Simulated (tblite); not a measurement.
## Geometry relaxation, with input and output: C4H7FO3S (part 1 of 2)

C4H7FO3S, computed with GFN2-xTB geometry optimisation, gas phase (tblite 0.8.0).

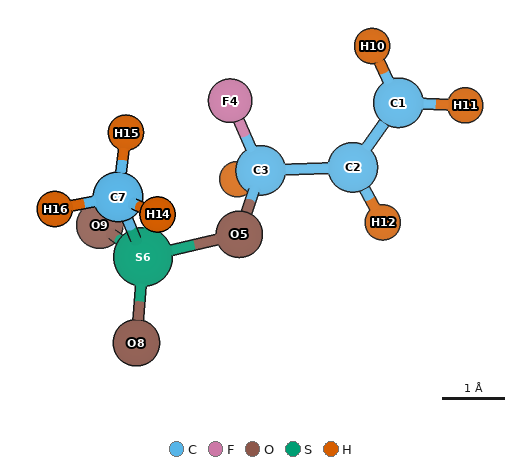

*The structure as given in the input (ball-and-stick view, seen at a tilt; atoms are numbered from 1 in the order of the input).*

### Summary

- outcome: converged
- total energy: −878.5685 eV
- hardware: 1 CPU thread, shared host
- peak memory: 0.18 GiB

### Input
```
{"job": {"kind": "relax", "xc": "GFN2-xTB", "basis": "xTB"}, "charge": 0, "multiplicity": 1}
C     -2.974600    -0.392800     0.279700
C     -2.066700     0.463500    -0.206800
C     -0.664800     0.084400    -0.621500
F     -0.426700    -1.219300    -0.394700
O      0.227200     0.826500     0.164000
S      1.793400     0.729800    -0.234000
C      2.261900    -0.560400     0.895200
O      2.443000     1.961700     0.203100
O      1.944700     0.246100    -1.588300
H     -2.776900    -1.450900     0.399600
H     -3.972000    -0.041000     0.568500
H     -2.321800     1.507900    -0.291500
H     -0.561300     0.292000    -1.684600
H      2.003200    -0.256600     1.910300
H      1.745200    -1.477600     0.628000
H      3.338600    -0.704400     0.833800
```

The first line tells a small driver script what to run in tblite; the rest is the geometry in Å.

Launched with:
```bash
OMP_NUM_THREADS=1 python <driver script> task.json out
```

### What the program printed
```
step      E/eV     max force
  0    -878.36866    2.039
  1    -878.47957    1.358
  2    -878.51591    0.780
  3    -878.53065    0.276
  4    -878.53733    0.205
  5    -878.54139    0.179
  6    -878.54266    0.134
  7    -878.54434    0.106
  8    -878.54648    0.102
  9    -878.54791    0.089
 10    -878.54897    0.083
 11    -878.54970    0.067
 12    -878.55035    0.074
 13    -878.55105    0.068
 14    -878.55180    0.083
 15    -878.55247    0.065
 16    -878.55300    0.053
 17    -878.55344    0.058
 18    -878.55384    0.053
 19    -878.55415    0.049
 20    -878.55438    0.038
 21    -878.55458    0.043
 22    -878.55485    0.049
 23    -878.55524    0.076
 24    -878.55570    0.077
 25    -878.55613    0.050
 26    -878.55655    0.059
 27    -878.55707    0.064
 28    -878.55769    0.081
 29    -878.55828    0.076
 30    -878.55873    0.047
 31    -878.55909    0.052
 32    -878.55946    0.045
 33    -878.55983    0.049
 34    -878.56007    0.037
 35    -878.56021    0.030
 36    -878.56034    0.038
 37    -878.56055    0.049
 38    -878.56086    0.051
 39    -878.56122    0.055
 40    -878.56159    0.053
 41    -878.56200    0.048
 42    -878.56247    0.061
 43    -878.56294    0.054
 44    -878.56332    0.049
 45    -878.56366    0.043
 46    -878.56409    0.067
 47    -878.56467    0.082
 48    -878.56534    0.065
 49    -878.56594    0.059
 50    -878.56643    0.047
 51    -878.56688    0.055
 52    -878.56727    0.053
 53    -878.56753    0.036
 54    -878.56770    0.031
 55    -878.56784    0.031
 56    -878.56800    0.043
 57    -878.56813    0.034
 58    -878.56822    0.019
 59    -878.56827    0.015
 60    -878.56832    0.017
 61    -878.56837    0.015
 62    -878.56841    0.014
 63    -878.56843    0.011
 64    -878.56844    0.010
 65    -878.56846    0.007
```

### Trajectory as extended XYZ (Å, eV, eV/Å), 30 of the 66 frames kept, from step=0 to step=65
```
16
Properties=species:S:1:pos:R:3:forces:R:3 step=0 energy=-878.36866
C    -2.9746   -0.3928    0.2797    0.2990   0.6620  -0.2310
C    -2.0667    0.4635   -0.2068   -1.0200  -0.8550   0.6300
C    -0.6648    0.0844   -0.6215   -0.6690   1.0840   0.7910
F    -0.4267   -1.2193   -0.3947    0.1430  -0.7670  -0.0880
O     0.2272    0.8265    0.1640   -0.4160   0.2090  -0.6710
S     1.7934    0.7298   -0.2340    1.3250   0.7570   0.0900
C     2.2619   -0.5604    0.8952    0.4180  -0.5280   0.6180
O     2.4430    1.9617    0.2031   -1.0260  -1.5160  -0.8980
O     1.9447    0.2461   -1.5883   -0.3000   0.7530   0.8850
H    -2.7769   -1.4509    0.3996    0.0110   0.2540  -0.0460
H    -3.9720   -0.0410    0.5685    0.6060  -0.2250  -0.1920
H    -2.3218    1.5079   -0.2915    0.2530   0.0300  -0.1100
H    -0.5613    0.2920   -1.6846    0.4900  -0.0810  -0.3570
H     2.0032   -0.2566    1.9103   -0.0190   0.0390  -0.3060
H     1.7452   -1.4776    0.6280    0.0530   0.1480  -0.0370
H     3.3386   -0.7044    0.8338   -0.1480   0.0370  -0.0780
16
Properties=species:S:1:pos:R:3:forces:R:3 step=2 energy=-878.51591
C    -2.9783   -0.3904    0.2806    0.2260   0.0880  -0.0900
C    -2.0819    0.4571   -0.1964   -0.2920  -0.1070   0.2370
C    -0.6811    0.1078   -0.6042   -0.0550  -0.0620  -0.1260
F    -0.4238   -1.2355   -0.3979   -0.0540   0.1230  -0.0850
O     0.2175    0.8349    0.1468   -0.0200   0.2990  -0.1610
S     1.8145    0.7258   -0.2315   -0.2070  -0.2830   0.6970
C     2.2718   -0.5723    0.9090    0.0630  -0.1580   0.0530
O     2.4252    1.9411    0.1846   -0.1090   0.0420  -0.2070
O     1.9379    0.2669   -1.5691   -0.0070   0.1360  -0.4450
H    -2.7766   -1.4415    0.3980    0.0490   0.0140  -0.0100
H    -3.9562   -0.0468    0.5633   -0.0620  -0.0220  -0.0070
H    -2.3143    1.5059   -0.2943    0.1160   0.0510  -0.0520
H    -0.5483    0.2889   -1.6905    0.1970  -0.1280   0.1870
H     2.0022   -0.2550    1.9039   -0.0540   0.0800   0.0530
H     1.7465   -1.4739    0.6268    0.0100  -0.0100  -0.0240
H     3.3373   -0.7042    0.8318    0.1990  -0.0620  -0.0190
16
Properties=species:S:1:pos:R:3:forces:R:3 step=4 energy=-878.53733
C    -2.9774   -0.3918    0.2808   -0.0170   0.0260   0.0160
C    -2.0882    0.4581   -0.1892    0.1120   0.0400  -0.0220
C    -0.6869    0.1096   -0.6050    0.0230  -0.0510  -0.0160
F    -0.4254   -1.2332   -0.4015   -0.0340   0.1260   0.0040
O     0.2140    0.8481    0.1381   -0.0600   0.0950  -0.0120
S     1.8104    0.7124   -0.2184   -0.1200   0.1330  -0.0990
C     2.2770   -0.5811    0.9153    0.0560  -0.0620   0.0480
O     2.4177    1.9390    0.1745   -0.1000  -0.0940  -0.0250
O     1.9352    0.2790   -1.5723   -0.0520   0.0420  -0.0050
H    -2.7743   -1.4393    0.3972    0.0700  -0.0950   0.0010
H    -3.9551   -0.0492    0.5618   -0.1140  -0.0260   0.0220
H    -2.3083    1.5072   -0.2966    0.0410   0.0860  -0.0150
H    -0.5380    0.2833   -1.6848    0.1000  -0.0670   0.0310
H     2.0001   -0.2519    1.9048   -0.0090   0.0180   0.0570
H     1.7469   -1.4745    0.6255    0.0020  -0.1060   0.0020
H     3.3447   -0.7068    0.8308    0.1040  -0.0620   0.0140
16
Properties=species:S:1:pos:R:3:forces:R:3 step=7 energy=-878.54434
C    -2.9770   -0.3904    0.2819   -0.0160  -0.0070   0.0070
C    -2.0867    0.4615   -0.1882   -0.0410   0.0280  -0.0410
C    -0.6874    0.1108   -0.6057   -0.0170   0.0410  -0.0140
F    -0.4273   -1.2261   -0.4000    0.0260  -0.0220   0.0820
O     0.2071    0.8601    0.1344   -0.0120   0.0020   0.0290
S     1.7993    0.7125   -0.2210    0.0340   0.0060   0.0510
C     2.2816   -0.5876    0.9188   -0.0270   0.0330  -0.0630
O     2.4084    1.9362    0.1715   -0.0310   0.0170   0.0350
O     1.9277    0.2858   -1.5757   -0.0840  -0.0290  -0.0570
H    -2.7677   -1.4422    0.3964    0.0270   0.0740  -0.0160
H    -3.9618   -0.0539    0.5625    0.0450  -0.0570  -0.0110
H    -2.3016    1.5136   -0.2985    0.0240   0.0060   0.0060
H    -0.5252    0.2759   -1.6830    0.0350  -0.0140  -0.0360
H     1.9999   -0.2509    1.9081    0.0390  -0.0420  -0.0470
H     1.7495   -1.4829    0.6270    0.0620  -0.0200   0.0520
H     3.3537   -0.7132    0.8324   -0.0650  -0.0170   0.0230
16
Properties=species:S:1:pos:R:3:forces:R:3 step=9 energy=-878.54791
C    -2.9764   -0.3885    0.2824    0.0350   0.0320  -0.0450
C    -2.0890    0.4654   -0.1922   -0.0270  -0.0100  -0.0340
C    -0.6877    0.1155   -0.6066   -0.0220  -0.0650  -0.0280
F    -0.4261   -1.2231   -0.3903    0.0070   0.0400   0.0640
O     0.2010    0.8667    0.1358    0.0420  -0.0190   0.0010
S     1.7933    0.7143   -0.2241    0.0250  -0.0500   0.0610
C     2.2815   -0.5881    0.9147   -0.0150  -0.0080  -0.0200
O     2.4004    1.9371    0.1750   -0.0050  -0.0100  -0.0200
O     1.9143    0.2865   -1.5809   -0.0650   0.0380   0.0470
H    -2.7604   -1.4385    0.3945    0.0290   0.0470  -0.0150
H    -3.9640   -0.0620    0.5626    0.0430  -0.0210  -0.0010
H    -2.2953    1.5192   -0.2990   -0.0220   0.0070   0.0000
H    -0.5138    0.2698   -1.6863   -0.0120  -0.0050   0.0480
H     2.0038   -0.2546    1.9063    0.0150  -0.0160  -0.0520
H     1.7571   -1.4915    0.6332    0.0240   0.0110   0.0160
H     3.3537   -0.7193    0.8358   -0.0540   0.0300  -0.0200
16
Properties=species:S:1:pos:R:3:forces:R:3 step=11 energy=-878.54970
C    -2.9747   -0.3862    0.2803    0.0190   0.0120  -0.0390
C    -2.0906    0.4681   -0.1971    0.0280   0.0120  -0.0260
C    -0.6887    0.1152   -0.6075    0.0180  -0.0170   0.0280
F    -0.4250   -1.2197   -0.3808   -0.0100  -0.0030   0.0450
O     0.1995    0.8688    0.1364    0.0040  -0.0240   0.0060
S     1.7907    0.7132   -0.2227   -0.0380  -0.0050   0.0030
C     2.2807   -0.5891    0.9115    0.0030  -0.0280   0.0170
O     2.3959    1.9369    0.1760    0.0250  -0.0190  -0.0120
O     1.9030    0.2889   -1.5812   -0.0220   0.0260   0.0370
H    -2.7543   -1.4339    0.3925    0.0380  -0.0080  -0.0150
H    -3.9628   -0.0677    0.5627    0.0080   0.0140   0.0060
H    -2.2932    1.5227   -0.2993   -0.0330   0.0110  -0.0160
H    -0.5082    0.2661   -1.6859   -0.0200  -0.0090   0.0320
H     2.0067   -0.2574    1.9027   -0.0180   0.0170   0.0080
H     1.7624   -1.4962    0.6373   -0.0280  -0.0190  -0.0250
H     3.3511   -0.7208    0.8362    0.0240   0.0400  -0.0480
16
Properties=species:S:1:pos:R:3:forces:R:3 step=13 energy=-878.55105
C    -2.9723   -0.3841    0.2758   -0.0120  -0.0220  -0.0030
C    -2.0901    0.4709   -0.2024    0.0140   0.0220   0.0130
C    -0.6884    0.1136   -0.6062    0.0190   0.0370   0.0460
F    -0.4250   -1.2181   -0.3704   -0.0210  -0.0470   0.0260
O     0.1990    0.8684    0.1378   -0.0410   0.0140   0.0520
S     1.7870    0.7120   -0.2199   -0.0160   0.0240  -0.0210
C     2.2802   -0.5916    0.9102    0.0050  -0.0120   0.0140
O     2.3950    1.9350    0.1757    0.0310  -0.0130   0.0210
O     1.8935    0.2923   -1.5793    0.0070  -0.0180  -0.0320
H    -2.7472   -1.4306    0.3897    0.0310  -0.0140  -0.0200
H    -3.9606   -0.0705    0.5629    0.0070   0.0240  -0.0100
H    -2.2945    1.5256   -0.3010   -0.0140   0.0040  -0.0350
H    -0.5061    0.2629   -1.6830    0.0040  -0.0220  -0.0100
H     2.0074   -0.2582    1.9005   -0.0210   0.0120   0.0340
H     1.7639   -1.5005    0.6382   -0.0290  -0.0180  -0.0290
H     3.3506   -0.7182    0.8325    0.0370   0.0300  -0.0460
16
Properties=species:S:1:pos:R:3:forces:R:3 step=16 energy=-878.55300
C    -2.9689   -0.3827    0.2686   -0.0050  -0.0090   0.0280
C    -2.0895    0.4765   -0.2074   -0.0250  -0.0090   0.0370
C    -0.6868    0.1140   -0.5998   -0.0230   0.0070   0.0110
F    -0.4282   -1.2192   -0.3518   -0.0280   0.0240  -0.0020
O     0.1943    0.8703    0.1468    0.0060   0.0210   0.0210
S     1.7808    0.7115   -0.2180    0.0250  -0.0050  -0.0010
C     2.2797   -0.5963    0.9092   -0.0080   0.0290  -0.0240
O     2.3973    1.9304    0.1778    0.0150  -0.0120   0.0180
O     1.8796    0.2954   -1.5795    0.0080  -0.0150  -0.0130
H    -2.7328   -1.4271    0.3827   -0.0030  -0.0040  -0.0130
H    -3.9562   -0.0719    0.5614   -0.0070   0.0030  -0.0280
H    -2.2981    1.5304   -0.3085    0.0090  -0.0120  -0.0350
H    -0.5016    0.2546   -1.6781    0.0350  -0.0280   0.0280
H     2.0064   -0.2590    1.9000    0.0130  -0.0300  -0.0160
H     1.7639   -1.5074    0.6364    0.0210   0.0370  -0.0020
H     3.3524   -0.7106    0.8212   -0.0330   0.0040  -0.0090
16
Properties=species:S:1:pos:R:3:forces:R:3 step=18 energy=-878.55384
C    -2.9683   -0.3832    0.2680    0.0030   0.0130   0.0120
C    -2.0906    0.4783   -0.2063    0.0000  -0.0080  -0.0010
C    -0.6875    0.1155   -0.5955   -0.0050  -0.0130   0.0070
F    -0.4319   -1.2185   -0.3445   -0.0140   0.0320   0.0120
O     0.1923    0.8727    0.1523    0.0390  -0.0090  -0.0350
S     1.7797    0.7115   -0.2183   -0.0080  -0.0040   0.0080
C     2.2790   -0.5959    0.9073   -0.0050   0.0160  -0.0190
O     2.3999    1.9276    0.1804    0.0100  -0.0050  -0.0090
O     1.8751    0.2953   -1.5807    0.0000   0.0130   0.0340
H    -2.7272   -1.4266    0.3789   -0.0200  -0.0060   0.0070
H    -3.9555   -0.0719    0.5585   -0.0310  -0.0150  -0.0180
H    -2.2989    1.5314   -0.3146   -0.0030  -0.0080  -0.0150
H    -0.4970    0.2490   -1.6743    0.0220  -0.0030   0.0460
H     2.0067   -0.2615    1.8992    0.0170  -0.0220  -0.0180
H     1.7650   -1.5076    0.6351    0.0130   0.0200  -0.0090
H     3.3514   -0.7071    0.8156   -0.0190  -0.0030   0.0000
16
Properties=species:S:1:pos:R:3:forces:R:3 step=20 energy=-878.55438
C    -2.9680   -0.3829    0.2684   -0.0080   0.0090  -0.0050
C    -2.0914    0.4795   -0.2059    0.0090   0.0020  -0.0160
C    -0.6881    0.1160   -0.5919    0.0150  -0.0050   0.0100
F    -0.4351   -1.2167   -0.3383    0.0030  -0.0120   0.0310
O     0.1929    0.8741    0.1541    0.0130   0.0000  -0.0180
S     1.7786    0.7116   -0.2177   -0.0040   0.0130   0.0020
C     2.2783   -0.5949    0.9047    0.0060  -0.0110   0.0010
O     2.4022    1.9255    0.1817    0.0080   0.0140  -0.0120
O     1.8719    0.2958   -1.5801    0.0040   0.0110   0.0130
H    -2.7246   -1.4263    0.3768   -0.0280   0.0030   0.0220
H    -3.9568   -0.0730    0.5552   -0.0280  -0.0210  -0.0140
H    -2.2997    1.5317   -0.3197   -0.0110   0.0010  -0.0020
H    -0.4923    0.2450   -1.6693    0.0070   0.0150   0.0090
H     2.0081   -0.2646    1.8977    0.0070  -0.0030   0.0060
H     1.7665   -1.5068    0.6334   -0.0080  -0.0100  -0.0250
H     3.3498   -0.7049    0.8117    0.0160  -0.0060  -0.0030
16
Properties=species:S:1:pos:R:3:forces:R:3 step=22 energy=-878.55485
C    -2.9683   -0.3818    0.2681   -0.0200  -0.0050  -0.0160
C    -2.0917    0.4805   -0.2069   -0.0070   0.0010  -0.0020
C    -0.6875    0.1158   -0.5882    0.0090   0.0040   0.0070
F    -0.4376   -1.2159   -0.3299    0.0160  -0.0280   0.0330
O     0.1945    0.8755    0.1546   -0.0260   0.0230   0.0340
S     1.7776    0.7126   -0.2166    0.0280   0.0130  -0.0040
C     2.2782   -0.5950    0.9026    0.0140  -0.0210   0.0100
O     2.4047    1.9249    0.1817    0.0010   0.0250  -0.0020
O     1.8691    0.2973   -1.5787    0.0110  -0.0030  -0.0290
H    -2.7245   -1.4254    0.3769   -0.0230   0.0150   0.0280
H    -3.9600   -0.0759    0.5511   -0.0070  -0.0100  -0.0190
H    -2.3013    1.5321   -0.3243   -0.0080   0.0010   0.0010
H    -0.4877    0.2426   -1.6641   -0.0030   0.0070  -0.0260
H     2.0099   -0.2676    1.8968    0.0010   0.0000   0.0140
H     1.7673   -1.5071    0.6300   -0.0100  -0.0120  -0.0240
H     3.3496   -0.7035    0.8080    0.0230  -0.0090  -0.0040
16
Properties=species:S:1:pos:R:3:forces:R:3 step=25 energy=-878.55613
C    -2.9728   -0.3794    0.2645   -0.0170  -0.0160  -0.0330
C    -2.0939    0.4825   -0.2091   -0.0190  -0.0110   0.0100
C    -0.6850    0.1156   -0.5763   -0.0180   0.0110   0.0030
F    -0.4420   -1.2159   -0.3019    0.0350   0.0360   0.0040
O     0.1959    0.8823    0.1610   -0.0190  -0.0020   0.0450
S     1.7794    0.7170   -0.2150    0.0110  -0.0090  -0.0010
C     2.2804   -0.5978    0.8976    0.0160   0.0030  -0.0070
O     2.4125    1.9271    0.1812   -0.0190   0.0050   0.0010
O     1.8646    0.3016   -1.5779    0.0110   0.0090  -0.0160
H    -2.7290   -1.4218    0.3825    0.0090   0.0040   0.0260
H    -3.9714   -0.0846    0.5352    0.0120   0.0400  -0.0270
H    -2.3072    1.5324   -0.3377    0.0040  -0.0120   0.0040
H    -0.4755    0.2363   -1.6521   -0.0290  -0.0380  -0.0030
H     2.0157   -0.2771    1.8957    0.0000  -0.0160  -0.0140
H     1.7684   -1.5077    0.6158    0.0170   0.0180   0.0030
H     3.3523   -0.7017    0.7972    0.0050  -0.0250   0.0050
16
Properties=species:S:1:pos:R:3:forces:R:3 step=27 energy=-878.55707
C    -2.9779   -0.3793    0.2594    0.0020  -0.0040  -0.0130
C    -2.0967    0.4826   -0.2096    0.0090  -0.0090  -0.0070
C    -0.6844    0.1168   -0.5680   -0.0040   0.0040   0.0160
F    -0.4412   -1.2135   -0.2836    0.0280   0.0430  -0.0080
O     0.1951    0.8866    0.1689    0.0310  -0.0320  -0.0290
S     1.7817    0.7197   -0.2146   -0.0460  -0.0050   0.0050
C     2.2837   -0.5995    0.8941    0.0080   0.0220  -0.0220
O     2.4160    1.9298    0.1807   -0.0230  -0.0140  -0.0030
O     1.8637    0.3051   -1.5788   -0.0080   0.0280   0.0370
H    -2.7325   -1.4193    0.3896    0.0190  -0.0180   0.0120
H    -3.9786   -0.0865    0.5221   -0.0070   0.0550  -0.0270
H    -2.3109    1.5313   -0.3457   -0.0020  -0.0100   0.0030
H    -0.4706    0.2296   -1.6452   -0.0380  -0.0330   0.0390
H     2.0195   -0.2846    1.8944    0.0030  -0.0150  -0.0220
H     1.7701   -1.5065    0.6061    0.0210   0.0140   0.0100
H     3.3553   -0.7034    0.7910    0.0050  -0.0250   0.0080
16
Properties=species:S:1:pos:R:3:forces:R:3 step=29 energy=-878.55828
C    -2.9846   -0.3795    0.2508    0.0170   0.0090   0.0290
C    -2.1003    0.4828   -0.2113    0.0310  -0.0010  -0.0040
C    -0.6839    0.1186   -0.5547    0.0170  -0.0190   0.0190
F    -0.4381   -1.2075   -0.2563    0.0040  -0.0200  -0.0040
O     0.1955    0.8912    0.1791    0.0360  -0.0090  -0.0660
S     1.7817    0.7233   -0.2127   -0.0430   0.0110   0.0040
C     2.2889   -0.6008    0.8872    0.0020   0.0110  -0.0140
O     2.4187    1.9322    0.1804   -0.0210  -0.0040   0.0170
O     1.8598    0.3123   -1.5782   -0.0310   0.0180   0.0340
H    -2.7344   -1.4161    0.3996    0.0040  -0.0130  -0.0090
H    -3.9883   -0.0854    0.5010   -0.0080   0.0400  -0.0330
H    -2.3164    1.5296   -0.3574   -0.0060  -0.0050  -0.0040
H    -0.4660    0.2168   -1.6324   -0.0300  -0.0010   0.0350
H     2.0252   -0.2966    1.8905    0.0060   0.0010  -0.0100
H     1.7747   -1.5047    0.5933    0.0110  -0.0110   0.0020
H     3.3598   -0.7072    0.7821    0.0120  -0.0090   0.0050
16
Properties=species:S:1:pos:R:3:forces:R:3 step=31 energy=-878.55909
C    -2.9877   -0.3787    0.2463    0.0120   0.0130   0.0340
C    -2.1013    0.4834   -0.2128    0.0170  -0.0020   0.0230
C    -0.6828    0.1184   -0.5438    0.0080  -0.0280   0.0030
F    -0.4366   -1.2046   -0.2349   -0.0080  -0.0510   0.0070
O     0.1973    0.8949    0.1833   -0.0140   0.0270  -0.0120
S     1.7793    0.7262   -0.2105    0.0180   0.0110  -0.0040
C     2.2924   -0.6015    0.8812    0.0030  -0.0130   0.0030
O     2.4195    1.9333    0.1818   -0.0170   0.0190   0.0350
O     1.8531    0.3186   -1.5765   -0.0250  -0.0020  -0.0210
H    -2.7342   -1.4137    0.4049   -0.0170   0.0110  -0.0120
H    -3.9948   -0.0831    0.4838    0.0140   0.0160  -0.0330
H    -2.3206    1.5285   -0.3671    0.0060  -0.0110  -0.0080
H    -0.4633    0.2068   -1.6207   -0.0160   0.0090  -0.0110
H     2.0298   -0.3053    1.8868    0.0060   0.0120   0.0020
H     1.7789   -1.5047    0.5845    0.0050  -0.0180  -0.0050
H     3.3632   -0.7093    0.7749    0.0070   0.0080  -0.0010
```

Time and hardware: the GFN2-xTB geometry optimisation behind this (16 atoms in its input) took 0.46 s (wall time) on one thread of Arm Neoverse V1. The machine was shared, so the time is rough.
